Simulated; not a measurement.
# The stack of 2H-WSe2 under 2H-MoSe2, upper layer turned by 180° between two gates, part 2 of 3

Aim: charge, voltage and capacitance of the stack of 2H-WSe2 under 2H-MoSe2, upper layer turned by 180° in a field-effect set-up.

Plane-wave DFT, LDA, built-in PAW.

So far. Step 2 (Relaxation): The lattice constant a goes from 3.320 to 3.247 Å.

### 3. Gated layer, added electrons 0

The slab is cut off from its images along the normal. A charged sheet stands for each gate, the layer takes the opposite charge, and a barrier ahead of the sheet keeps electrons from leaking to it. The uncharged case sets the zero; a dense mesh is needed because few carriers fill a small part of the zone.

The cell differs from the one that the last finished run ended in (c 44.543 → 50.100 Å).

The input, input.yaml:

```yaml
crystal:
  lattice:
    - [3.2474317848, 0.0, 0.0]
    - [-1.6237158924, 2.8123584227, 0.0]
    - [0.0, 0.0, 50.1002733815]
  atoms:
    - { symbol: Se, position: [0.3333333333, 0.6666666667, 0.4031914127] }
    - { symbol: W, position: [0.0, 0.0, 0.4364134397] }
    - { symbol: Se, position: [0.3333333333, 0.6666666667, 0.46971374] }
    - { symbol: Se, position: [0.0, 0.0, 0.5306942093] }
    - { symbol: Mo, position: [0.3333333333, 0.6666666667, 0.5637890969] }
    - { symbol: Se, position: [0.0, 0.0, 0.5968085873] }
  periodic: [true, true, false]
  symmetry: { detect: true }
kpoints:
  mp_grid: { grid: [36, 36, 1] }
  band_path:
    path: [[0, 0, 0], [0.5, 0, 0], [0.33333333, 0.33333333, 0], [0, 0, 0]]
    npoints: 16
hamiltonian:
  xc: lda
scf:
  occupations: { method: fermi_dirac, width: 0.05 }
  convergence: { dr2_threshold: 1.0e-10 }
output:
  forces: true
  eigenvalues: true
  dos: { projected: true, e_range: [-3, 3], de: 0.01 }
  write_potential: true
  write_density: true
  volumetric_format: npy
  elf: true
external_charges:
  - { charge: 0, barrier: 10, axis: 3, height: 33.4, sigma: 0.25 }
  - { charge: 0, barrier: 10, axis: 3, height: 16.7, sigma: 0.25 }
```

Started as:

```console
dft run input.yaml --threads 8 --pin off --max-ram 12288MiB --backend cpu --events-out ev --progress --plain --runs-dir out
```

Numbers of over 12 decimals in the logs are rounded to 6 here.

Log:

```text
[...]
Crystal: 6 atoms, lattice volume = 457.563 Å³
Basis set: ecut = 420 eV, 9107 PW (Γ)
Bands: 56, of which v1, the nominal top of the filled ones, is band 46 counted from 1 (45 counted from 0)
Symmetry: 6 space group operations
[...]
k-points: 127 of 1296 (time reversal used)
[...]
SCF iter   1: F=—  HF=-36509.633951 eV  |F-HF|=—  |Δ(HF+E_count)|=         —  Δρ=3.81e-3  dr2=1.41e-1  ethr=1.77e-3  ⟨swp⟩=19.5  Hψ=52574  notcnv=0  defer=30
[...]
SCF iter  15: F=-36509.620914 eV  HF=-36509.620914 eV  |F-HF|=1.11e-9  |Δ(HF+E_count)|=  3.57e-10  Δρ=7.04e-8  dr2=8.18e-11  ethr=1.00e-12  ⟨swp⟩=25.2  Hψ=57561  notcnv=0
SCF 1 converged in 15 iterations: F = -36509.620914 eV  dr2 = 8.18e-11
[...]
NSCF: frozen V_eff on 49 k-points
[...]
SCF converged after 15 iterations
Free energy (F): -36509.620914 eV
[...]
Internal energy: -36509.620913 eV  (E = F + TS)
E sigma→0 (E₀):  -36509.620913 eV
Entropy (-TS):   -0.000001 eV (-0.000 meV/atom)
Fermi energy:    -4.660051 eV
[...]
--- Forces (eV/Å), atoms and charges each counted from 1 ---
  atom   1  Se    -0.00000000    -0.00000000     0.00508637
  atom   2  W      0.00000000     0.00000000     0.00196677
  atom   3  Se    -0.00000000    -0.00000000     0.00036961
  atom   4  Se     0.00000000     0.00000000     0.00097653
  atom   5  Mo     0.00000000    -0.00000000    -0.00128297
  atom   6  Se     0.00000000     0.00000000    -0.00642093
  external charge   1     0.00000000     0.00000000     0.00659982
  external charge   2     0.00000000     0.00000000    -0.00648153
  max |Σ_I F_I| component, the external charges' with the atoms': 8.14e-4 eV/Å
--- Band table (eV; the first three rows and the last of 127) ---
  k-point 0: bands = [... 42 lower, -6.5062, -6.5062, -6.0105, -5.2143, -2.4755, -2.4755, -2.2554, -2.2554, ... 6 higher]
  k-point 1: bands = [... 42 lower, -6.5283, -6.4887, -6.0078, -5.2251, -2.5131, -2.4589, -2.2955, -2.2588, ... 6 higher]
  k-point 2: bands = [... 42 lower, -6.5592, -6.4234, -6.0018, -5.2602, -2.6143, -2.4215, -2.4148, -2.3436, ... 6 higher]
  k-point 126: bands = [... 42 lower, -7.6763, -7.6598, -5.5523, -5.3365, -3.8837, -3.5976, -3.1389, -2.3858, ... 6 higher]
```

It took 86 s on 8 threads of Arm Neoverse V2, shared host; peak memory 2.7 GiB; 11 min of CPU time.

Numbers from this step:

| Property | Result |
| --- | --- |
| gap along the path | 1.165 eV |
| smallest direct gap along the path | 1.453 eV |
| gap, the smaller of path and mesh | 1.165 eV |
| potential beyond the upper barrier and gate, less the barrier, from the Fermi level | 4.682 eV |

Running mean over a fixed 2.6 Å (it still follows the layers) of the planar mean; beyond a gate it holds the 10 eV model barrier. Table of electron's electrostatic potential energy less the Fermi level by z:

```
z (Å)  electron's electrostatic potential energy less the Fermi level (eV)
  5.0                                                                 14.6
  7.5                                                                 14.6
 10.0                                                                 14.6
 12.5                                                                 14.6
 15.0                                                                 14.6
 17.5                                                                 6.51
 20.0                                                                -3.51
 22.5                                                                -10.2
 25.0                                                               -0.374
 27.5                                                                -10.1
 30.0                                                                -4.06
 32.5                                                                 6.15
 35.0                                                                 14.6
 37.5                                                                 14.7
 40.0                                                                 14.7
 42.5                                                                 14.7
 45.0                                                                 14.7
```

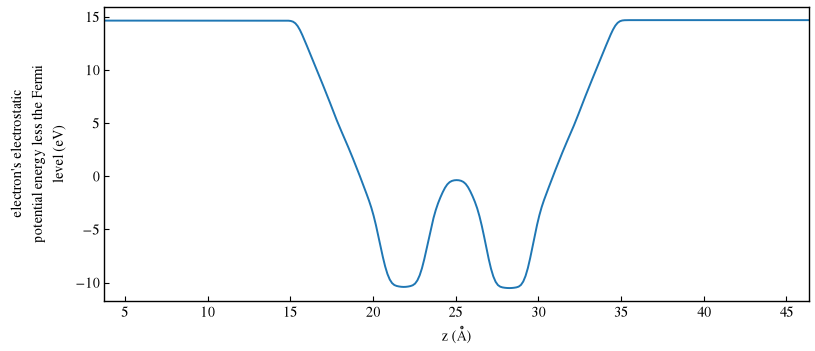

Electron's electrostatic potential energy less the Fermi level against z.

The density of states has structure finer than the step of the table below, so its rows give means over 0.25 eV, whole bins alone (the curve runs from -3 to 2.61 eV). Peaks (eV: height): -2.950: 8.54, -2.730: 9.91, -2.520: 8.44, -1.350: 9.08, 1.480: 13.9, 1.810: 10.1, 1.890: 10.9.

The density of states by energy, zero at the Fermi level of the run, which the smearing sets inside the gap; means over each step:

```
energy (eV)  density of states (states/eV a cell)
      -2.75                                  7.16
      -2.50                                  6.94
      -2.25                                  4.87
      -2.00                                  4.95
      -1.75                                  4.07
      -1.50                                  6.66
      -1.25                                  4.72
      -1.00                                  2.11
      -0.75                                 0.752
      -0.50                                 0.130
      -0.25                                     0
       0.00                                     0
       0.25                                     0
       0.50                                0.0730
       0.75                                  1.85
       1.00                                  3.53
       1.25                                  4.69
       1.50                                  8.09
       1.75                                  7.67
       2.00                                  6.97
       2.25                                  6.28
```

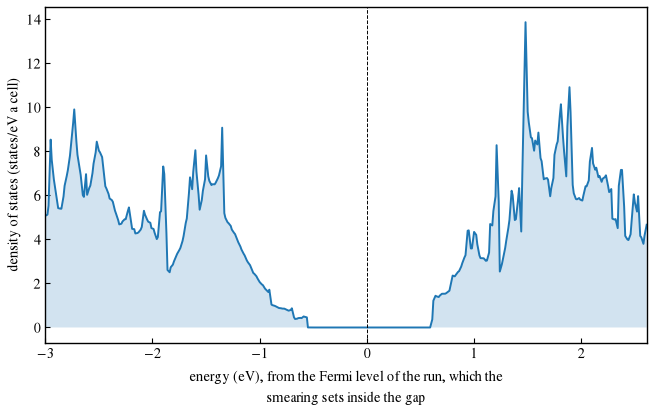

Density of states, plotted against energy.

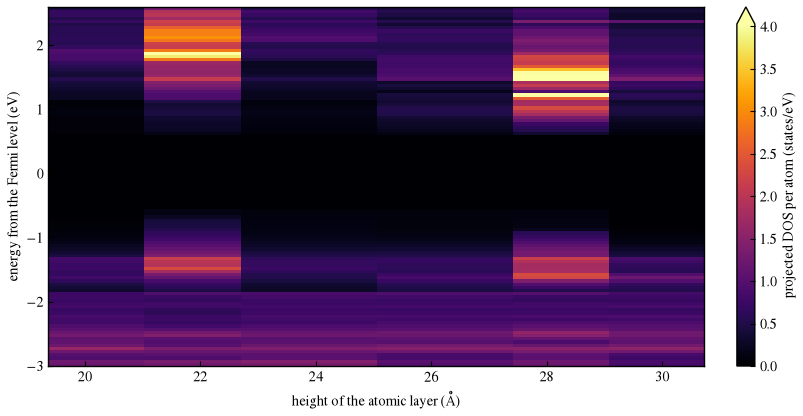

Projected DOS per atom over height of the atomic layer and energy from the Fermi level. Layers: Se W Se Se Mo Se from below.

The electronic bands at the labelled points (eV, zero at the Fermi level of the run, which the smearing sets inside the gap):

```
point  band 43  band 44  band 45  band 46  band 47  band 48  band 49  band 50
    Γ    -1.85    -1.85    -1.35    -0.55     2.18     2.18     2.40     2.40
    M    -1.71    -1.59    -1.54    -1.37     1.22     1.60     1.90     2.24
    K    -3.02    -3.00    -0.89    -0.68     0.78     1.06     1.52     2.27
    Γ    -1.85    -1.85    -1.35    -0.55     2.18     2.18     2.40     2.40
```

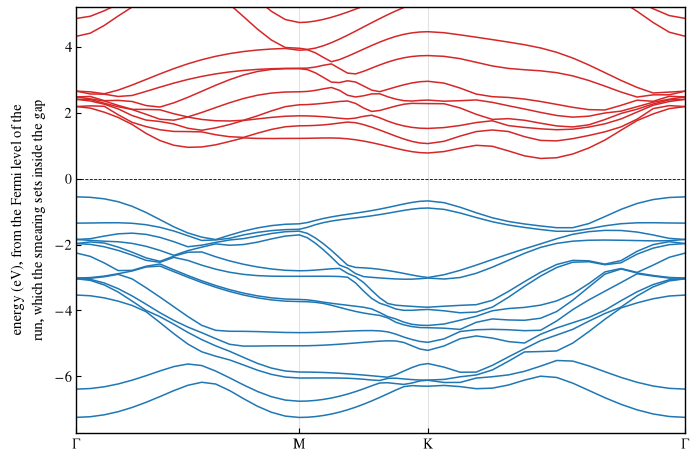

Electronic bands along the path; lines of filled and empty bands in two colours.

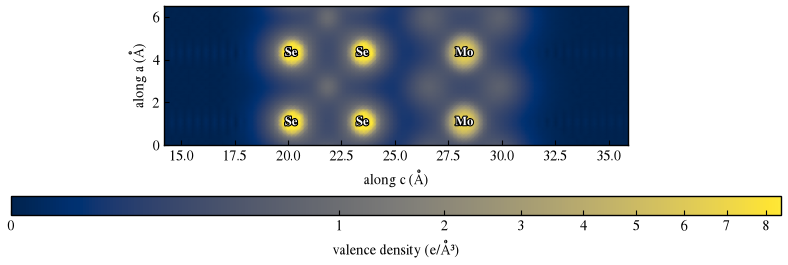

Valence density in the ca plane at fractional y = 0.667, with atoms of Se and Mo within 0.2 Å of it. It is the smooth field of the valence electrons, not physical close to the nuclei. The colour scale is stretched toward low values. The far vacuum is left out of the map.

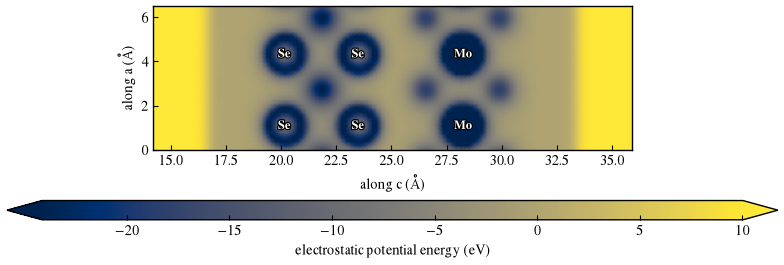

Electrostatic potential energy in the ca plane at fractional y = 0.667, with atoms of Se and Mo within 0.2 Å of it. With pseudopotentials it is smooth inside the atoms' cores, unlike the true potential. The far vacuum is left out of the map.

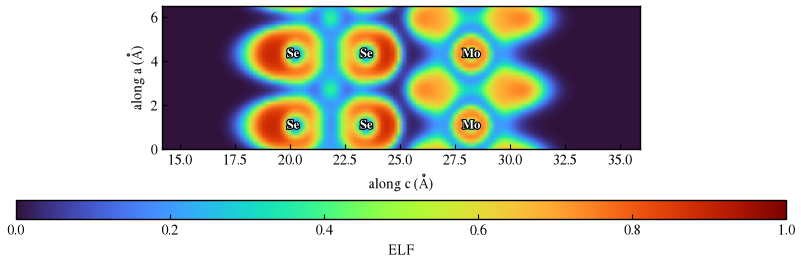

ELF in the ca plane at fractional y = 0.667, with atoms of Se and Mo within 0.2 Å of it. It is the smooth field of the valence electrons, not physical close to the nuclei. The far vacuum is left out of the map.

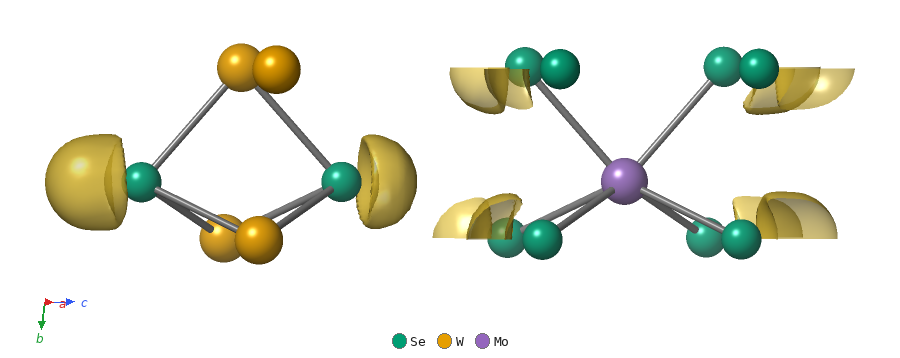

Surface of ELF = 0.81. Bonds to atoms that aren't drawn are left out.

The gap, the smaller of path and mesh, is 1.165 eV.

### 4. Gated layer, added electrons 0.5×10¹³ per cm²

input.yaml: that of step 3 with these lines changed.

```diff
@@ -14,2 +14,3 @@
   symmetry: { detect: true }
+total_charge: -0.004566
 kpoints:
@@ -27,3 +28,2 @@
   eigenvalues: true
-  dos: { projected: true, e_range: [-3, 3], de: 0.01 }
   write_potential: true
@@ -31,5 +31,6 @@
   volumetric_format: npy
-  elf: true
 external_charges:
   - { charge: 0, barrier: 10, axis: 3, height: 33.4, sigma: 0.25 }
+  - { charge: 0.002283, axis: 3, height: 34.9, sigma: 0.5 }
   - { charge: 0, barrier: 10, axis: 3, height: 16.7, sigma: 0.25 }
+  - { charge: 0.002283, axis: 3, height: 15.2, sigma: 0.5 }
```

Log:

```text
[...]
Crystal: 6 atoms, lattice volume = 457.563 Å³
Basis set: ecut = 420 eV, 9107 PW (Γ)
Bands: 56, of which v1, the nominal top of the filled ones, is band 46 counted from 1 (45 counted from 0)
Symmetry: 6 space group operations
[...]
k-points: 127 of 1296 (time reversal used)
[...]
SCF iter   1: F=—  HF=-36511.057509 eV  |F-HF|=—  |Δ(HF+E_count)|=         —  Δρ=2.81e-2  dr2=5.41e0  ethr=3.10e-3  ⟨swp⟩=20.0  Hψ=50970  notcnv=0
[...]
SCF iter  20: F=-36509.639902 eV  HF=-36509.639902 eV  |F-HF|=3.57e-10  |Δ(HF+E_count)|=  3.64e-10  Δρ=9.53e-8  dr2=3.35e-11  ethr=1.00e-12  ⟨swp⟩=27.9  Hψ=60714  notcnv=0
SCF 1 converged in 20 iterations: F = -36509.639902 eV  dr2 = 3.35e-11
[...]
SCF converged after 20 iterations
Free energy (F): -36509.639902 eV
[...]
Internal energy: -36509.638791 eV  (E = F + TS)
E sigma→0 (E₀):  -36509.639347 eV
Entropy (-TS):   -0.001112 eV (-0.185 meV/atom)
Fermi energy:    -4.013929 eV
[...]
--- Forces (eV/Å), atoms and charges each counted from 1 ---
  atom   1  Se    -0.00000000    -0.00000000     0.00618237
  atom   2  W      0.00000000     0.00000000    -0.00257539
  atom   3  Se    -0.00000000    -0.00000000     0.00441083
  atom   4  Se     0.00000000     0.00000000    -0.00382030
  atom   5  Mo    -0.00000000    -0.00000000     0.00248448
  atom   6  Se     0.00000000     0.00000000    -0.00599196
  external charge   1     0.00000000     0.00000000     0.00678453
  external charge   2     0.00000000     0.00000000    -0.00005155
  external charge   3     0.00000000     0.00000000    -0.00666131
  external charge   4     0.00000000     0.00000000     0.00005155
  max |Σ_I F_I| component, the external charges' with the atoms': 8.13e-4 eV/Å
--- Band table (eV; the first three rows and the last of 127) ---
  k-point 0: bands = [... 42 lower, -6.3371, -6.3371, -5.8388, -5.0401, -2.2958, -2.2958, -2.0819, -2.0819, ... 6 higher]
  k-point 1: bands = [... 42 lower, -6.3592, -6.3199, -5.8361, -5.0508, -2.3335, -2.2792, -2.1207, -2.0828, ... 6 higher]
  k-point 2: bands = [... 42 lower, -6.3834, -6.2529, -5.8301, -5.0858, -2.4347, -2.2433, -2.2351, -2.1747, ... 6 higher]
  k-point 126: bands = [... 42 lower, -7.5075, -7.4824, -5.3733, -5.1662, -3.7031, -3.4284, -2.9632, -2.2158, ... 6 higher]
```

Elapsed: 98 s, on 8 threads; peak memory 2.7 GiB.

This step gave:

```yaml
energy_at_zero_smearing: -36509.6393 eV
potential_beyond_the_upper_barrier_and_gate_less_the_barrier_from_the_fermi_level: 4.043 eV
```

The electronic bands at the labelled points (eV, zero at the Fermi level):

```
point  band 43  band 44  band 45  band 46  band 47  band 48  band 49  band 50
    Γ    -2.32    -2.32    -1.82    -1.03     1.72     1.72     1.93     1.93
    M    -2.18    -2.06    -2.01    -1.84     0.75     1.13     1.43     1.76
    K    -3.49    -3.47    -1.36    -1.15     0.31     0.59     1.05     1.80
    Γ    -2.32    -2.32    -1.82    -1.03     1.72     1.72     1.93     1.93
```

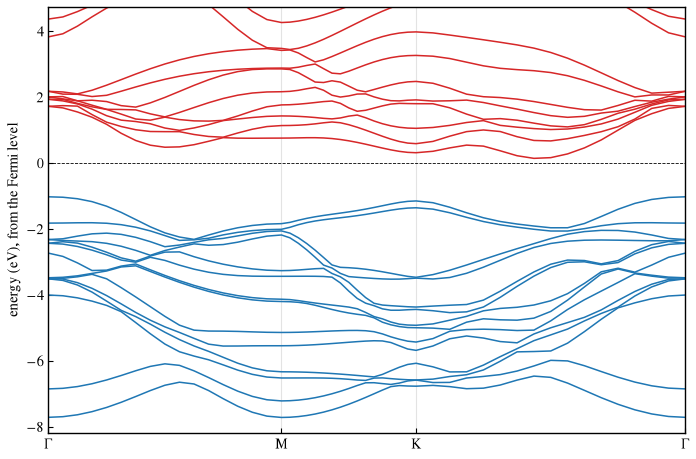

Electronic bands along the path; lines of filled and empty bands in two colours.

Against the uncharged case this takes +0.65 V.

### 5. Gated layer, added electrons -0.5×10¹³ per cm²

input.yaml: that of step 4 with these lines changed.

```diff
@@ -14,3 +14,3 @@
   symmetry: { detect: true }
-total_charge: -0.004566
+total_charge: 0.004566
 kpoints:
@@ -33,4 +33,4 @@
   - { charge: 0, barrier: 10, axis: 3, height: 33.4, sigma: 0.25 }
-  - { charge: 0.002283, axis: 3, height: 34.9, sigma: 0.5 }
+  - { charge: -0.002283, axis: 3, height: 34.9, sigma: 0.5 }
   - { charge: 0, barrier: 10, axis: 3, height: 16.7, sigma: 0.25 }
-  - { charge: 0.002283, axis: 3, height: 15.2, sigma: 0.5 }
+  - { charge: -0.002283, axis: 3, height: 15.2, sigma: 0.5 }
```

Log:

```text
[...]
Crystal: 6 atoms, lattice volume = 457.563 Å³
Basis set: ecut = 420 eV, 9107 PW (Γ)
Bands: 56, of which v1, the nominal top of the filled ones, is band 46 counted from 1 (45 counted from 0)
Symmetry: 6 space group operations
[...]
k-points: 127 of 1296 (time reversal used)
[...]
--- Band table (eV; the first three rows and the last of 127) ---
  k-point 0: bands = [... 42 lower, -6.6850, -6.6850, -6.1833, -5.3918, -2.6495, -2.6495, -2.4317, -2.4317, ... 6 higher]
  k-point 1: bands = [... 42 lower, -6.7071, -6.6666, -6.1806, -5.4026, -2.6871, -2.6330, -2.4709, -2.4335, ... 6 higher]
  k-point 2: bands = [... 42 lower, -6.7347, -6.5980, -6.1745, -5.4378, -2.7879, -2.5946, -2.5896, -2.5213, ... 6 higher]
  k-point 126: bands = [... 42 lower, -7.8529, -7.8326, -5.7266, -5.5143, -4.0579, -3.7770, -3.3128, -2.5611, ... 6 higher]
[key lines of the parts left out:]
SCF converged after 20 iterations
Free energy (F): -36509.597335 eV
Fermi energy:    -5.311413 eV
```

Wall time 100 s (8 threads); peak memory 2.7 GiB.

Against the uncharged case this takes -0.65 V.

### 6. Gated layer, added electrons 2×10¹³ per cm²

input.yaml: that of step 5 with these lines changed.

```diff
@@ -14,3 +14,3 @@
   symmetry: { detect: true }
-total_charge: 0.004566
+total_charge: -0.018266
 kpoints:
@@ -33,4 +33,4 @@
   - { charge: 0, barrier: 10, axis: 3, height: 33.4, sigma: 0.25 }
-  - { charge: -0.002283, axis: 3, height: 34.9, sigma: 0.5 }
+  - { charge: 0.009133, axis: 3, height: 34.9, sigma: 0.5 }
   - { charge: 0, barrier: 10, axis: 3, height: 16.7, sigma: 0.25 }
-  - { charge: -0.002283, axis: 3, height: 15.2, sigma: 0.5 }
+  - { charge: 0.009133, axis: 3, height: 15.2, sigma: 0.5 }
```

Log:

```text
[...]
Crystal: 6 atoms, lattice volume = 457.563 Å³
Basis set: ecut = 420 eV, 9107 PW (Γ)
Bands: 56, of which v1, the nominal top of the filled ones, is band 46 counted from 1 (45 counted from 0)
Symmetry: 6 space group operations
[...]
k-points: 127 of 1296 (time reversal used)
[...]
--- Band table (eV; the first three rows and the last of 127) ---
  k-point 0: bands = [... 42 lower, -5.8289, -5.8289, -5.3254, -4.5184, -1.7604, -1.7604, -1.5652, -1.5652, ... 6 higher]
  k-point 1: bands = [... 42 lower, -5.8509, -5.8126, -5.3227, -4.5290, -1.7981, -1.7437, -1.6016, -1.5594, ... 6 higher]
  k-point 2: bands = [... 42 lower, -5.8590, -5.7411, -5.3167, -4.5637, -1.8998, -1.7132, -1.6997, -1.6669, ... 6 higher]
  k-point 126: bands = [... 42 lower, -7.0007, -6.9533, -4.8401, -4.6541, -3.1653, -2.9198, -2.4385, -1.7059, ... 6 higher]
[key lines of the parts left out:]
SCF converged after 17 iterations
Free energy (F): -36509.691126 eV
Fermi energy:    -3.416315 eV
```

Elapsed: 96 s, on 8 threads; peak memory 2.7 GiB.

Against the uncharged case this takes +1.24 V.

### 7. Gated layer, added electrons -2×10¹³ per cm²

input.yaml: that of step 6 with these lines changed.

```diff
@@ -14,3 +14,3 @@
   symmetry: { detect: true }
-total_charge: -0.018266
+total_charge: 0.018266
 kpoints:
@@ -33,4 +33,4 @@
   - { charge: 0, barrier: 10, axis: 3, height: 33.4, sigma: 0.25 }
-  - { charge: 0.009133, axis: 3, height: 34.9, sigma: 0.5 }
+  - { charge: -0.009133, axis: 3, height: 34.9, sigma: 0.5 }
   - { charge: 0, barrier: 10, axis: 3, height: 16.7, sigma: 0.25 }
-  - { charge: 0.009133, axis: 3, height: 15.2, sigma: 0.5 }
+  - { charge: -0.009133, axis: 3, height: 15.2, sigma: 0.5 }
```

Log:

```text
[...]
Crystal: 6 atoms, lattice volume = 457.563 Å³
Basis set: ecut = 420 eV, 9107 PW (Γ)
Bands: 56, of which v1, the nominal top of the filled ones, is band 46 counted from 1 (45 counted from 0)
Symmetry: 6 space group operations
[...]
k-points: 127 of 1296 (time reversal used)
[...]
--- Band table (eV; the first three rows and the last of 127) ---
  k-point 0: bands = [... 42 lower, -7.2226, -7.2226, -6.7028, -5.9254, -3.1732, -3.1732, -2.9627, -2.9627, ... 6 higher]
  k-point 1: bands = [... 42 lower, -7.2447, -7.2012, -6.7001, -5.9363, -3.2104, -3.1571, -2.9997, -2.9600, ... 6 higher]
  k-point 2: bands = [... 42 lower, -7.2633, -7.1225, -6.6940, -5.9719, -3.3103, -3.1159, -3.1156, -3.0556, ... 6 higher]
  k-point 126: bands = [... 42 lower, -8.3839, -8.3520, -6.2510, -6.0489, -4.5819, -4.3166, -3.8357, -3.0882, ... 6 higher]
[key lines of the parts left out:]
SCF converged after 17 iterations
Free energy (F): -36509.520673 eV
Fermi energy:    -5.928899 eV
```

The job ended after 95 s (8 threads; peak memory 2.7 GiB).

The electronic bands at the labelled points (eV, zero at the Fermi level):

```
point  band 43  band 44  band 45  band 46  band 47  band 48  band 49  band 50
    Γ    -1.29    -1.29    -0.77     0.00     2.76     2.76     2.97     2.97
    M    -1.15    -1.02    -0.98    -0.80     1.79     2.17     2.46     2.79
    K    -2.46    -2.42    -0.32    -0.12     1.35     1.61     2.09     2.84
    Γ    -1.29    -1.29    -0.77     0.00     2.76     2.76     2.97     2.97
```

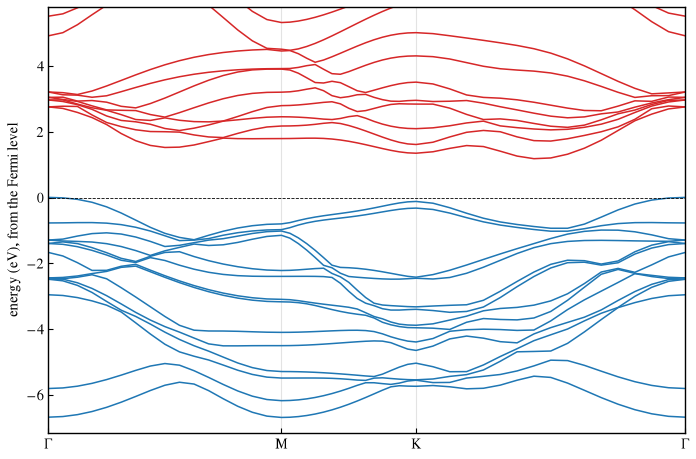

Electronic bands along the path; lines of filled and empty bands in two colours.

Against the uncharged case this takes -1.27 V.

(Continued in part 3 of 3.)

[Logs are printed without paths, hosts, clocks, repeated set-up lines and the standing remarks that a program may print on its own settings, such as how far it seeks lower states.]

[Hosts, paths, dates, database ids (printed as entryN), source tags and the programs' standing remarks are cut or masked in the printed files.]

[Maps of the electrostatic potential energy from the program leave out the sawtooth potential of an applied field or a dipole correction, so their vacuum need not be flat; planar profiles and work functions include it.]
